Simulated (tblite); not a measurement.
# C₉H₇NSi: geometry relaxation (part 1 of 3)

System: C₉H₇NSi, SMILES N#Cc1cccc2c1C=C[SiH2]2.
Method: GFN2-xTB geometry optimisation, gas phase (tblite 0.8.0).

It belongs to a series of runs on one base structure; here: constitutional isomer.

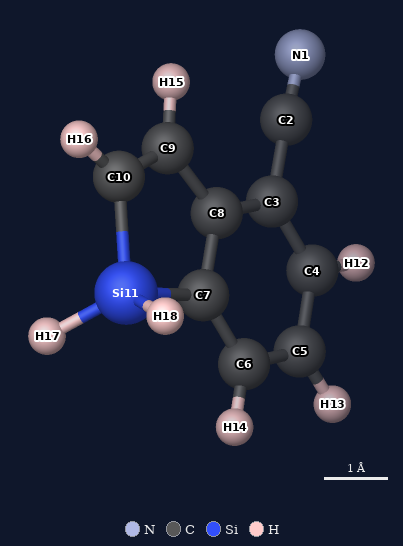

**Figure 1.** The starting structure (ball-and-stick view, seen at a tilt; atoms are numbered from 1 in the order of the input). Bond lengths as drawn: C–C 1.35 to 1.48 Å, C–H 1.08 to 1.10 Å, C–N 1.16 Å, C–Si 1.87 to 1.89 Å and H–Si 1.48 to 1.49 Å.

## Input file
```
{"job": {"kind": "relax", "xc": "GFN2-xTB", "basis": "xTB"}, "charge": 0, "multiplicity": 1}
N      1.425000     3.690800     0.403800
C      1.274400     2.554100     0.253200
C      1.131900     1.132400     0.090400
C      2.263500     0.342100    -0.085900
C      2.151100    -1.053900    -0.244600
C      0.894800    -1.666400    -0.268600
C     -0.233600    -0.871500    -0.107100
C     -0.129700     0.535300     0.078700
C     -1.436400     1.204700     0.232500
C     -2.507900     0.383200     0.184400
Si    -2.042300    -1.412700    -0.079900
H      3.251500     0.783400    -0.068900
H      3.045300    -1.652300    -0.367500
H      0.828900    -2.742600    -0.404800
H     -1.521800     2.287600     0.376900
H     -3.541100     0.679600     0.285000
H     -2.495400    -1.927300    -1.387300
H     -2.366800    -2.260100     1.098000
```

The first line tells a small driver script what to run in tblite; the rest is the geometry in Å.

Hardware: 1 CPU thread, shared host.

Command:
```bash
OMP_NUM_THREADS=1 python <driver script> task.json out
```

## What the program printed
```
step      E/eV     max force
  0    -745.73815    1.302
  1    -745.77025    2.577
  2    -745.78317    1.706
  3    -745.82034    0.753
  4    -745.83806    0.391
  5    -745.85309    0.507
  6    -745.85736    0.183
  7    -745.86207    0.230
  8    -745.86823    0.467
  9    -745.87294    0.369
 10    -745.87507    0.114
 11    -745.87621    0.094
 12    -745.87724    0.166
 13    -745.87815    0.135
 14    -745.87874    0.053
 15    -745.87915    0.058
 16    -745.87948    0.083
 17    -745.87974    0.058
 18    -745.87996    0.040
 19    -745.88023    0.055
 20    -745.88061    0.106
 21    -745.88107    0.111
 22    -745.88142    0.059
 23    -745.88163    0.030
 24    -745.88178    0.044
 25    -745.88193    0.052
 26    -745.88207    0.037
 27    -745.88217    0.020
 28    -745.88222    0.017
 29    -745.88226    0.022
 30    -745.88229    0.014
 31    -745.88230    0.010
 32    -745.88232    0.014
 33    -745.88234    0.023
 34    -745.88236    0.021
 35    -745.88238    0.010
 36    -745.88239    0.006
```

## Trajectory as extended XYZ (Å, eV, eV/Å), 37 frames, from step=0 to step=36
```
18
Properties=species:S:1:pos:R:3:forces:R:3 step=0 energy=-745.73815
N     1.4250    3.6908    0.4038   -0.2220  -1.2580  -0.2000
C     1.2744    2.5541    0.2532    0.1590   0.3280   0.1470
C     1.1319    1.1324    0.0904   -0.1250   0.8750  -0.0170
C     2.2635    0.3421   -0.0859    0.2380  -1.2800  -0.0090
C     2.1511   -1.0539   -0.2446   -0.1590   0.8460   0.0140
C     0.8948   -1.6664   -0.2686    0.2560   0.7170   0.1220
C    -0.2336   -0.8715   -0.1071    0.3000   0.0030   0.0190
C    -0.1297    0.5353    0.0787   -0.6900  -0.5810  -0.0880
C    -1.4364    1.2047    0.2325   -0.3190  -0.3400  -0.0010
C    -2.5079    0.3832    0.1844    0.2300   0.3040   0.0380
Si   -2.0423   -1.4127   -0.0799    0.0280  -0.1860   0.1020
H     3.2515    0.7834   -0.0689   -0.1120   0.0610  -0.0250
H     3.0453   -1.6523   -0.3675   -0.0610   0.1300   0.0230
H     0.8289   -2.7426   -0.4048   -0.1230   0.2900   0.0420
H    -1.5218    2.2876    0.3769    0.2540  -0.4820  -0.0690
H    -3.5411    0.6796    0.2850    0.2060   0.4200   0.0270
H    -2.4954   -1.9273   -1.3873    0.0620  -0.0050   0.2650
H    -2.3668   -2.2601    1.0980    0.0780   0.1590  -0.3900
18
Properties=species:S:1:pos:R:3:forces:R:3 step=1 energy=-745.77025
N     1.4219    3.6729    0.4010    0.1830   1.7940   0.2070
C     1.2766    2.5588    0.2553   -0.2370  -2.5530  -0.2550
C     1.1301    1.1449    0.0902   -0.2000  -0.2440  -0.1230
C     2.2669    0.3238   -0.0860   -0.1800   0.4640   0.1910
C     2.1489   -1.0419   -0.2444    0.2200  -0.1970  -0.1020
C     0.8984   -1.6562   -0.2669    0.0560   0.2070   0.0520
C    -0.2293   -0.8715   -0.1068   -0.0320  -0.1530   0.0150
C    -0.1396    0.5270    0.0775    0.1440   0.1780  -0.0290
C    -1.4410    1.1998    0.2325    0.0800  -0.0570   0.0050
C    -2.5046    0.3876    0.1850   -0.2680  -0.1490   0.0090
Si   -2.0419   -1.4154   -0.0784    0.1010  -0.0090   0.0510
H     3.2499    0.7843   -0.0693   -0.1530  -0.0420  -0.0260
H     3.0444   -1.6504   -0.3672   -0.1960   0.2200   0.0380
H     0.8271   -2.7384   -0.4042   -0.0630   0.4680   0.0630
H    -1.5182    2.2807    0.3759    0.2390  -0.3880  -0.0560
H    -3.5382    0.6856    0.2854    0.2090   0.3940   0.0240
H    -2.4945   -1.9274   -1.3836    0.0460  -0.0200   0.2180
H    -2.3657   -2.2578    1.0924    0.0490   0.0880  -0.2840
18
Properties=species:S:1:pos:R:3:forces:R:3 step=2 energy=-745.78317
N     1.4218    3.6798    0.4013   -0.2510  -1.6710  -0.2330
C     1.2756    2.5365    0.2540    0.2510   1.6570   0.2590
C     1.1271    1.1499    0.0888   -0.2230  -1.1690  -0.1950
C     2.2672    0.3175   -0.0842   -0.2530   1.0560   0.2220
C     2.1497   -1.0366   -0.2453    0.2920  -0.4980  -0.1130
C     0.9012   -1.6480   -0.2653   -0.0320  -0.1260   0.0000
C    -0.2270   -0.8729   -0.1065   -0.2160  -0.0720   0.0330
C    -0.1441    0.5238    0.0765    0.3310   0.3400  -0.0120
C    -1.4429    1.1964    0.2325    0.2430  -0.0390  -0.0100
C    -2.5053    0.3887    0.1854   -0.3390  -0.3350  -0.0100
Si   -2.0407   -1.4171   -0.0770    0.1150   0.1110  -0.0040
H     3.2475    0.7844   -0.0698   -0.1450  -0.0520  -0.0160
H     3.0420   -1.6472   -0.3666   -0.1420   0.1840   0.0260
H     0.8254   -2.7314   -0.4033   -0.0250   0.4850   0.0660
H    -1.5137    2.2727    0.3748    0.2140  -0.2310  -0.0350
H    -3.5344    0.6930    0.2859    0.1210   0.3810   0.0300
H    -2.4935   -1.9276   -1.3792    0.0340  -0.0360   0.1670
H    -2.3645   -2.2556    1.0863    0.0250   0.0140  -0.1740
18
Properties=species:S:1:pos:R:3:forces:R:3 step=3 energy=-745.82034
N     1.4205    3.6737    0.4002   -0.1220  -0.7350  -0.1080
C     1.2767    2.5389    0.2550    0.0580   0.3730   0.0870
C     1.1242    1.1387    0.0866   -0.0450  -0.2170  -0.0640
C     2.2641    0.3288   -0.0814   -0.0920  -0.0180   0.0550
C     2.1532   -1.0419   -0.2467   -0.0350   0.2660   0.0100
C     0.9011   -1.6482   -0.2651    0.0700   0.0720   0.0160
C    -0.2291   -0.8743   -0.1061   -0.0750   0.1080   0.0450
C    -0.1405    0.5276    0.0762   -0.1080  -0.1390  -0.0460
C    -1.4404    1.1958    0.2325   -0.0240  -0.2920  -0.0330
C    -2.5095    0.3851    0.1854    0.0890  -0.0640   0.0000
Si   -2.0392   -1.4161   -0.0768    0.0640   0.0730  -0.0140
H     3.2455    0.7838   -0.0700   -0.0670   0.0570  -0.0010
H     3.0398   -1.6446   -0.3662    0.0730   0.0400  -0.0040
H     0.8249   -2.7250   -0.4024   -0.0420   0.2800   0.0410
H    -1.5107    2.2690    0.3742    0.1860  -0.1340  -0.0210
H    -3.5324    0.6981    0.2862    0.0200   0.3800   0.0380
H    -2.4930   -1.9280   -1.3767    0.0300  -0.0430   0.1420
H    -2.3641   -2.2551    1.0835    0.0200  -0.0070  -0.1420
18
Properties=species:S:1:pos:R:3:forces:R:3 step=4 energy=-745.83806
N     1.4182    3.6642    0.3985   -0.0200  -0.0050  -0.0070
C     1.2773    2.5349    0.2561   -0.0780  -0.3820  -0.0300
C     1.1213    1.1324    0.0841   -0.0450   0.0640   0.0080
C     2.2613    0.3309   -0.0787    0.0470  -0.0660   0.0000
C     2.1543   -1.0375   -0.2474   -0.0670   0.1440   0.0200
C     0.9033   -1.6441   -0.2642   -0.0030   0.1800   0.0250
C    -0.2304   -0.8735   -0.1051    0.0270   0.0220   0.0190
C    -0.1424    0.5256    0.0750   -0.1120  -0.1760  -0.0390
C    -1.4405    1.1893    0.2319    0.0370  -0.1190  -0.0220
C    -2.5099    0.3829    0.1855   -0.0430  -0.0390   0.0080
Si   -2.0371   -1.4151   -0.0765    0.0160   0.0440  -0.0320
H     3.2427    0.7845   -0.0703   -0.0560   0.0920   0.0130
H     3.0394   -1.6416   -0.3659    0.0960   0.0370  -0.0090
H     0.8234   -2.7151   -0.4010   -0.0260   0.0970   0.0170
H    -1.5047    2.2623    0.3732    0.1540  -0.1020  -0.0150
H    -3.5298    0.7094    0.2872    0.0480   0.3140   0.0310
H    -2.4920   -1.9290   -1.3717    0.0190  -0.0560   0.0860
H    -2.3632   -2.2542    1.0777    0.0070  -0.0490  -0.0720
18
Properties=species:S:1:pos:R:3:forces:R:3 step=5 energy=-745.85309
N     1.4144    3.6499    0.3957    0.0370   0.3110   0.0450
C     1.2769    2.5221    0.2571   -0.1670  -0.4730  -0.0740
C     1.1151    1.1256    0.0808    0.0130   0.0990   0.0620
C     2.2595    0.3337   -0.0746    0.0420  -0.0920  -0.0650
C     2.1555   -1.0313   -0.2485    0.0010   0.0730   0.0420
C     0.9058   -1.6331   -0.2621   -0.0210  -0.0100  -0.0100
C    -0.2306   -0.8737   -0.1036   -0.0460  -0.0140  -0.0010
C    -0.1470    0.5201    0.0725   -0.0180  -0.0920  -0.0120
C    -1.4391    1.1800    0.2309   -0.0690  -0.0950  -0.0250
C    -2.5138    0.3790    0.1859    0.0430   0.1150   0.0150
Si   -2.0340   -1.4135   -0.0765   -0.0490   0.0140  -0.0400
H     3.2372    0.7872   -0.0705    0.0310   0.1640   0.0330
H     3.0395   -1.6359   -0.3655    0.1120   0.0170  -0.0170
H     0.8207   -2.6995   -0.3987    0.0070  -0.0710  -0.0040
H    -1.4931    2.2497    0.3714    0.1000   0.0340   0.0050
H    -3.5242    0.7313    0.2891   -0.0010   0.2220   0.0280
H    -2.4901   -1.9315   -1.3629   -0.0050  -0.0830  -0.0240
H    -2.3616   -2.2537    1.0678   -0.0120  -0.1170   0.0430
18
Properties=species:S:1:pos:R:3:forces:R:3 step=6 energy=-745.85736
N     1.4132    3.6455    0.3949    0.0120   0.0960   0.0200
C     1.2747    2.5158    0.2569   -0.1340  -0.1190  -0.0360
C     1.1132    1.1232    0.0805    0.0080   0.0370   0.0580
C     2.2591    0.3341   -0.0741    0.0710  -0.0230  -0.0630
C     2.1565   -1.0286   -0.2484    0.0010  -0.0330   0.0300
C     0.9064   -1.6303   -0.2616   -0.0180  -0.0190  -0.0110
C    -0.2319   -0.8740   -0.1031    0.0000  -0.0680  -0.0190
C    -0.1483    0.5174    0.0715   -0.0040  -0.0520   0.0020
C    -1.4398    1.1752    0.2302    0.0590   0.0960  -0.0070
C    -2.5145    0.3795    0.1863   -0.1060   0.0530   0.0100
Si   -2.0337   -1.4127   -0.0770   -0.0940  -0.0080  -0.0130
H     3.2359    0.7907   -0.0700    0.0210   0.1570   0.0350
H     3.0410   -1.6336   -0.3656    0.0900   0.0240  -0.0150
H     0.8199   -2.6950   -0.3980    0.0190  -0.1290  -0.0120
H    -1.4875    2.2460    0.3709    0.0790   0.0220   0.0040
H    -3.5223    0.7422    0.2901    0.0210   0.1690   0.0220
H    -2.4895   -1.9336   -1.3603   -0.0130  -0.0880  -0.0580
H    -2.3613   -2.2554    1.0651   -0.0120  -0.1150   0.0530
18
Properties=species:S:1:pos:R:3:forces:R:3 step=7 energy=-745.86207
N     1.4119    3.6410    0.3942   -0.0190  -0.0970  -0.0040
C     1.2703    2.5098    0.2564   -0.0800   0.2160   0.0080
C     1.1114    1.1209    0.0812    0.0040  -0.0840   0.0270
C     2.2601    0.3343   -0.0748    0.0490   0.0810  -0.0330
C     2.1573   -1.0266   -0.2476    0.0500  -0.1210   0.0040
C     0.9067   -1.6281   -0.2614    0.0050  -0.0960  -0.0160
C    -0.2331   -0.8757   -0.1030   -0.0080  -0.0950  -0.0300
C    -0.1497    0.5137    0.0707    0.0340   0.0150   0.0180
C    -1.4389    1.1728    0.2293    0.0230   0.0740  -0.0030
C    -2.5175    0.3808    0.1869   -0.0250   0.0860   0.0040
Si   -2.0354   -1.4120   -0.0778   -0.1270  -0.0250   0.0270
H     3.2350    0.7973   -0.0689   -0.0020   0.1220   0.0290
H     3.0444   -1.6308   -0.3660    0.0330   0.0390  -0.0080
H     0.8196   -2.6932   -0.3975    0.0360  -0.1240  -0.0120
H    -1.4804    2.2428    0.3704    0.0580   0.0570   0.0070
H    -3.5200    0.7564    0.2916   -0.0050   0.1270   0.0200
H    -2.4892   -1.9376   -1.3590   -0.0180  -0.0840  -0.0740
H    -2.3612   -2.2594    1.0636   -0.0060  -0.0910   0.0360
18
Properties=species:S:1:pos:R:3:forces:R:3 step=8 energy=-745.86823
N     1.4103    3.6360    0.3937   -0.0590  -0.2490  -0.0270
C     1.2618    2.5044    0.2554   -0.0010   0.4640   0.0530
C     1.1097    1.1170    0.0832   -0.0070  -0.1460  -0.0210
C     2.2627    0.3357   -0.0769   -0.0100   0.0850   0.0140
C     2.1593   -1.0264   -0.2462    0.0600  -0.0950  -0.0220
C     0.9070   -1.6282   -0.2617    0.0590  -0.1460  -0.0130
C    -0.2352   -0.8797   -0.1036   -0.0140  -0.0880  -0.0330
C    -0.1508    0.5089    0.0699    0.0420   0.0190   0.0260
C    -1.4382    1.1703    0.2280    0.1050   0.1520   0.0150
C    -2.5204    0.3854    0.1877   -0.0740   0.0330  -0.0060
Si   -2.0408   -1.4116   -0.0783   -0.1310  -0.0290   0.0650
H     3.2341    0.8090   -0.0666   -0.0340   0.0580   0.0130
H     3.0502   -1.6267   -0.3669   -0.0210   0.0340   0.0000
H     0.8201   -2.6947   -0.3972    0.0540  -0.0890  -0.0090
H    -1.4701    2.2411    0.3701    0.0330   0.0450   0.0030
H    -3.5179    0.7777    0.2941    0.0180   0.0550   0.0100
H    -2.4894   -1.9448   -1.3594   -0.0200  -0.0620  -0.0570
H    -2.3613   -2.2671    1.0630    0.0010  -0.0400  -0.0090
18
Properties=species:S:1:pos:R:3:forces:R:3 step=9 energy=-745.87294
N     1.4085    3.6329    0.3936   -0.0740  -0.1900  -0.0260
C     1.2534    2.5027    0.2546    0.0460   0.3620   0.0570
C     1.1088    1.1131    0.0851   -0.0210  -0.0920  -0.0520
C     2.2649    0.3368   -0.0791   -0.0370   0.0970   0.0610
C     2.1616   -1.0267   -0.2450    0.0340  -0.0840  -0.0470
C     0.9083   -1.6316   -0.2623    0.0490  -0.0760   0.0050
C    -0.2375   -0.8844   -0.1047    0.0250  -0.1050  -0.0310
C    -0.1511    0.5042    0.0698    0.0300   0.0070   0.0220
C    -1.4357    1.1711    0.2271    0.0370   0.0440   0.0190
C    -2.5239    0.3905    0.1883    0.0470   0.0580  -0.0110
Si   -2.0482   -1.4116   -0.0778   -0.0940  -0.0060   0.0600
H     3.2331    0.8208   -0.0642   -0.0780  -0.0180  -0.0050
H     3.0557   -1.6231   -0.3678   -0.0540   0.0250   0.0060
H     0.8219   -2.6990   -0.3973    0.0690  -0.0590  -0.0070
H    -1.4609    2.2415    0.3701    0.0210   0.0550   0.0010
H    -3.5160    0.7966    0.2964    0.0140   0.0090   0.0020
H    -2.4900   -1.9524   -1.3615   -0.0150  -0.0300  -0.0100
H    -2.3616   -2.2751    1.0631    0.0010   0.0040  -0.0460
18
Properties=species:S:1:pos:R:3:forces:R:3 step=10 energy=-745.87507
N     1.4071    3.6326    0.3938   -0.0600  -0.0230  -0.0070
C     1.2496    2.5043    0.2546    0.0380   0.1030   0.0310
C     1.1085    1.1115    0.0855   -0.0320  -0.0060  -0.0470
C     2.2656    0.3380   -0.0795   -0.0650  -0.0010   0.0580
C     2.1627   -1.0281   -0.2451    0.0040   0.0280  -0.0350
C     0.9094   -1.6346   -0.2626    0.0500  -0.0740   0.0020
C    -0.2379   -0.8884   -0.1059   -0.0090  -0.0360  -0.0080
C    -0.1508    0.5019    0.0702    0.0130  -0.0420   0.0060
C    -1.4343    1.1723    0.2270    0.0640   0.0370   0.0210
C    -2.5240    0.3944    0.1884    0.0210   0.0170  -0.0100
Si   -2.0533   -1.4117   -0.0768   -0.0300   0.0240   0.0260
H     3.2317    0.8260   -0.0632   -0.0670  -0.0390  -0.0110
H     3.0577   -1.6215   -0.3682   -0.0380   0.0030   0.0040
H     0.8241   -2.7032   -0.3976    0.0740  -0.0180  -0.0030
H    -1.4569    2.2436    0.3702    0.0220   0.0270  -0.0030
H    -3.5153    0.8044    0.2974    0.0320  -0.0090  -0.0030
H    -2.4907   -1.9563   -1.3630   -0.0120  -0.0080   0.0280
H    -2.3618   -2.2789    1.0630   -0.0060   0.0160  -0.0490
18
Properties=species:S:1:pos:R:3:forces:R:3 step=11 energy=-745.87621
N     1.4056    3.6335    0.3939   -0.0440   0.0830   0.0070
C     1.2487    2.5060    0.2550    0.0130  -0.0770   0.0060
C     1.1079    1.1112    0.0848   -0.0250   0.0490  -0.0260
C     2.2647    0.3383   -0.0786   -0.0530  -0.0180   0.0400
C     2.1631   -1.0282   -0.2458   -0.0320   0.0300  -0.0210
C     0.9107   -1.6375   -0.2627    0.0030   0.0040   0.0070
C    -0.2382   -0.8906   -0.1065    0.0190  -0.0350   0.0010
C    -0.1503    0.5002    0.0706   -0.0050  -0.0400  -0.0040
C    -1.4325    1.1738    0.2274    0.0200  -0.0200   0.0130
C    -2.5236    0.3964    0.1882    0.0550   0.0250  -0.0050
Si   -2.0561   -1.4113   -0.0759    0.0100   0.0380  -0.0060
H     3.2299    0.8272   -0.0630   -0.0530  -0.0400  -0.0100
H     3.0577   -1.6210   -0.3682   -0.0150  -0.0030   0.0010
H     0.8265   -2.7058   -0.3979    0.0720  -0.0240  -0.0040
H    -1.4551    2.2453    0.3702    0.0310   0.0170  -0.0040
H    -3.5145    0.8068    0.2977    0.0270  -0.0040  -0.0040
H    -2.4913   -1.9580   -1.3633   -0.0110   0.0030   0.0470
H    -2.3621   -2.2802    1.0624   -0.0130   0.0120  -0.0370
```

The GFN2-xTB geometry optimisation behind this (18 atoms in its input) needed 0.3 s on one thread of Arm Neoverse V2, with a peak memory of 0.18 GiB. The machine was shared with other jobs, which can slow a run.
